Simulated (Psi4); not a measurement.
# Polarizability calculation of GaNH4

GaNH4 (GaH2(NH2)), computed with B3LYP/aug-pcseg-0, RKS (Psi4 1.11).

The geometry comes from this level: GFN2-xTB.

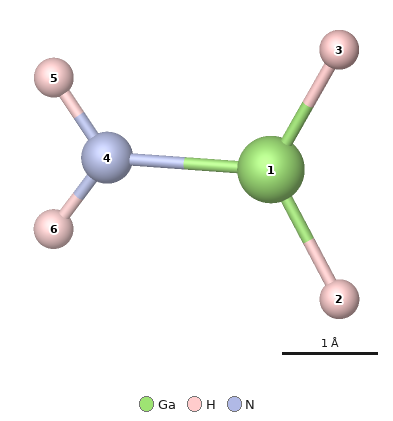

*The structure as given in the input (ball-and-stick view, seen at a tilt; atoms are numbered from 1 in the order of the input). Sticks mark near contacts.*

Bond lengths as drawn: Ga–H 1.55 Å, Ga–N 1.80 Å and H–N 1.01 Å.

Input (gah4n.py):
```python
import psi4

psi4.set_memory(1600000000)
psi4.set_num_threads(1)
psi4.core.set_output_file('psi4.out', False)

geom = psi4.geometry("""
Ga     0.424050     0.733460     0.007650
H      1.890040     0.754090     0.501460
H     -0.291350     2.018260    -0.474150
N     -0.478200    -0.825800    -0.001250
H     -1.435720    -0.951110    -0.308080
H     -0.108820    -1.728900     0.274370
symmetry c1
""")

psi4.set_options({
    'basis': 'aug-pcseg-0',
    'puream': True,
    'scf_type': 'pk',
    'dft_radial_points': 99,
    'dft_spherical_points': 590,
})

e = psi4.properties("b3lyp", properties=['dipole_polarizabilities'])
print('E =', round(e, 9))
```

Launch command:
```bash
python gah4n.py
```

What the program printed:
```
=> Loading Basis Set <=

    Name: AUG-PCSEG-0
    Role: ORBITAL
    Keyword: BASIS

         ---------------------------------------------------------
                                   SCF
                              RKS Reference
                        1 Threads,   1525 MiB Core
         ---------------------------------------------------------

  ==> Geometry <==

    Molecular point group: c1
    Full point group: C1

    Geometry (in Angstrom), charge = 0, multiplicity = 1:

       Center              X                  Y                   Z               Mass
    ------------   -----------------  -----------------  -----------------  -----------------
         GA           0.164319011264     0.284017742345     0.001861970818    68.925573500000
         H            1.630309011264     0.304647742345     0.495671970818     1.007825032230
         H           -0.551080988736     1.568817742345    -0.479938029182     1.007825032230
         N           -0.737930988736    -1.275242257655    -0.007038029182    14.003074004430
         H           -1.695450988736    -1.400552257655    -0.313868029182     1.007825032230
         H           -0.368550988736    -2.178342257655     0.268581970818     1.007825032230

  Running in c1 symmetry.

  Rotational constants: A =      3.34074  B =      0.34560  C =      0.31321 [cm^-1]
  Rotational constants: A = 100152.93031  B =  10360.90765  C =   9389.66401 [MHz]
  Nuclear repulsion =  108.906552615978484

  Charge       = 0
  Multiplicity = 1
  Electrons    = 42
  Nalpha       = 21
  Nbeta        = 21

  ==> Algorithm <==

  SCF Algorithm Type is PK.
  DIIS enabled.
  MOM disabled.
  Fractional occupation disabled.
  Guess Type is SAD.
  Energy threshold   = 1.00e-06
  Density threshold  = 1.00e-06
  Integral threshold = 1.00e-12

  ==> Primary Basis <==

  Basis Set: AUG-PCSEG-0
    Blend: AUG-PCSEG-0
    Number of shells: 31
    Number of basis functions: 51
    Number of Cartesian functions: 52
    Spherical Harmonics?: true
    Max angular momentum: 2

  ==> DFT Potential <==

   => LibXC <=

    Version 7.1.2

   => Composite Functional: B3LYP <=

    B3LYP Hyb-GGA Exchange-Correlation Functional

    Deriv               =              1
    GGA                 =           TRUE
    Meta                =          FALSE

    Exchange Hybrid     =           TRUE
    MP2 Hybrid          =          FALSE

   => Exchange Functionals <=

    0.0800   Slater exchange
    0.7200         Becke 88

   => Exact (HF) Exchange <=

    0.2000               HF

   => Correlation Functionals <=

    0.1900   Vosko, Wilk & Nusair (VWN5_RPA)
    0.8100   Lee, Yang & Parr

   => LibXC Density Thresholds  <==

    XC_HYB_GGA_XC_B3LYP:  1.00E-15

   => Molecular Quadrature <=

    Radial Scheme          =       TREUTLER
    Pruning Scheme         =           NONE
    Nuclear Scheme         =       TREUTLER

    Blocking Scheme        =         OCTREE
    BS radius alpha        =              1
    Pruning alpha          =              1
    Radial Points          =             99
    Spherical Points       =            590
    Total Points           =         338087
    Total Blocks           =           2459
    Max Points             =            256
    Max Functions          =             50
    Weights Tolerance      =       1.00E-15

  ==> Integral Setup <==

  Using in-core PK algorithm.
   Calculation information:
      Number of atoms:                   6
      Number of AO shells:              31
      Number of primitives:             52
      Number of atomic orbitals:        52
      Number of basis functions:        51

      Integral cutoff                 1.00e-12
      Number of threads:                 1

  Performing in-core PK
  Using 1759602 doubles for integral storage.
  We computed 121560 shell quartets total.
  Whereas there are 123256 unique shell quartets.

  ==> DiskJK: Disk-Based J/K Matrices <==

    J tasked:                  Yes
    K tasked:                  Yes
    wK tasked:                  No
    Memory [MiB]:              722
    Schwarz Cutoff:          1E-12

  Cached 100.0% of DFT collocation blocks in 0.412 [GiB].

  Minimum eigenvalue in the overlap matrix is 4.4128811929E-03.
  Reciprocal condition number of the overlap matrix is 5.8549898164E-04.
    Using symmetric orthogonalization.

  ==> Pre-Iterations <==

  SCF Guess: Superposition of Atomic Densities via on-the-fly atomic UHF (no occupation information).

   -------------------------
    Irrep   Nso     Nmo
   -------------------------
     A         51      51
   -------------------------
    Total      51      51
   -------------------------

  ==> Iterations <==

                        Total Energy        Delta E     RMS |[F,P]|

   @RKS iter SAD: -1975.75055259380201   -1.97575e+03   0.00000e+00
   @RKS iter   1: -1978.62720683240923   -2.87665e+00   2.69533e-02 ADIIS/DIIS
   @RKS iter   2: -1978.26516919217829    3.62038e-01   3.17265e-02 ADIIS/DIIS
   @RKS iter   3: -1979.46650667874383   -1.20134e+00   7.59382e-03 ADIIS/DIIS
   @RKS iter   4: -1979.50761427379393   -4.11076e-02   4.84451e-03 ADIIS/DIIS
   @RKS iter   5: -1979.53508083183146   -2.74666e-02   9.53016e-05 DIIS
   @RKS iter   6: -1979.53509784334528   -1.70115e-05   2.73162e-05 DIIS
   @RKS iter   7: -1979.53509938913135   -1.54579e-06   1.73936e-06 DIIS
   @RKS iter   8: -1979.53509939652690   -7.39556e-09   2.90888e-07 DIIS
  Energy and wave function converged.

  ==> Post-Iterations <==

   Electrons on quadrature grid:
      Ntotal   =   42.0000017196 ; deviation = 1.720e-06

    Orbital Energies [Eh]
    ---------------------

    Doubly Occupied:

       1A   -372.316525     2A    -45.397823     3A    -40.653518
       4A    -40.651064     5A    -40.650621     6A    -14.317286
       7A     -5.395288     8A     -3.784595     9A     -3.778175
      10A     -3.777738    11A     -0.860048    12A     -0.823183
      13A     -0.820391    14A     -0.820121    15A     -0.818726
      16A     -0.797433    17A     -0.483398    18A     -0.475558
      19A     -0.359923    20A     -0.305455    21A     -0.270149

    Virtual:

      22A     -0.042436    23A     -0.015426    24A      0.016334
      25A      0.022007    26A      0.034447    27A      0.044913
      28A      0.053159    29A      0.053645    30A      0.092318
      31A      0.114798    32A      0.140690    33A      0.150823
      34A      0.158823    35A      0.178732    36A      0.185565
      37A      0.207830    38A      0.234337    39A      0.326281
      40A      0.340020    41A      0.762468    42A      0.778446
      43A      0.800993    44A      0.871258    45A      0.919575
      46A      0.989384    47A      1.005748    48A      1.095269
      49A      1.288046    50A      1.353457    51A      1.469418

    Final Occupation by Irrep:
              A
    DOCC [    21 ]
    NA   [    21 ]
    NB   [    21 ]

  @RKS Final Energy: -1979.53509939652690

   => Energetics <=

    Nuclear Repulsion Energy =            108.9065526159784838
    One-Electron Energy =               -2974.4773113699084206
    Two-Electron Energy =                 953.1683090731997936
    DFT Exchange-Correlation Energy =     -67.1326497157967026
    Empirical Dispersion Energy =           0.0000000000000000
    VV10 Nonlocal Energy =                  0.0000000000000000
    Total Energy =                      -1979.5350993965269026

Computation Completed

Properties will be evaluated at   0.000000,   0.000000,   0.000000 [a0]

Properties computed using the B3LYP density matrix

 Multipole Moments:

 ------------------------------------------------------------------------------------
     Multipole            Electronic (a.u.)      Nuclear  (a.u.)        Total (a.u.)
 ------------------------------------------------------------------------------------

 L = 1.  Multiply by 2.5417464519 to convert [e a0] to [Debye]
 Dipole X            :          1.7803603           -1.9963096           -0.2159492
 Dipole Y            :          3.0665943           -3.4536159           -0.3870216
 Dipole Z            :          0.0186959           -0.0398680           -0.0211720
 Magnitude           :                                                    0.4436982

 ------------------------------------------------------------------------------------

         ---------------------------------------------------------
                       CPSCF Linear Response Solver
         ---------------------------------------------------------

   ==> Requested Responses <==

    Dipole polarizabilities

   ==> Coupled-Perturbed RKS Solver <==

    Maxiter             =         100
    Convergence         =   1.000E-06
    Number of equations =           3
   -----------------------------------------------------
     Iter   Residual RMS      Max RMS  Remain  Time [s]
   -----------------------------------------------------
    Guess      2.348e+00    2.411e+00       3         1
        1      9.491e-01    1.371e+00       3         2
        2      2.500e-01    3.394e-01       3         4
        3      4.181e-02    4.673e-02       3         5
        4      7.866e-03    8.321e-03       3         6
        5      8.246e-04    1.033e-03       3         7
        6      1.014e-04    1.257e-04       3         8
        7      1.340e-05    1.667e-05       3         9
        8      3.344e-06    4.819e-06       3        10
        9      4.223e-07    5.685e-07       0        11
   -----------------------------------------------------

    Solver has converged.

   ==> Response Properties <==

    => Dipole polarizabilities <=

              X          Y          Z
    ----- ---------- ---------- ----------
      X     37.21597    4.08247    3.80809
      Y      4.08247   41.96675   -2.08031
      Z      3.80809   -2.08031   25.39564

	total time  =         15 seconds =       0.25 minutes
```

Standard output:
```
E = -1979.535099397
```

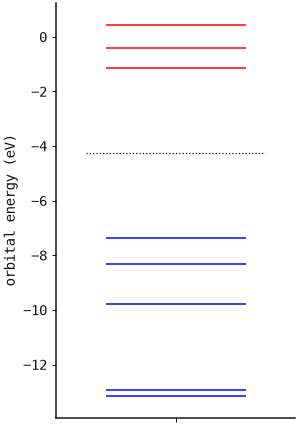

*Orbital energies near the frontier; the dotted line parts filled from empty levels, and levels within 0.02 eV of each other stand side by side.*

Highest filled −7.35 eV, lowest empty −1.15 eV, 6.20 eV apart.

Key numbers:

- outcome: converged
- total energy: −1979.535099 hartree
- basis functions: 51
- HOMO: −7.35 eV
- LUMO: −1.15 eV
- dipole moment: 1.13 D
- hardware: 1 thread of AMD EPYC (Zen 4), 16 GiB of memory available, shared host
- wall time: 16 s
- peak memory: 0.68 GiB
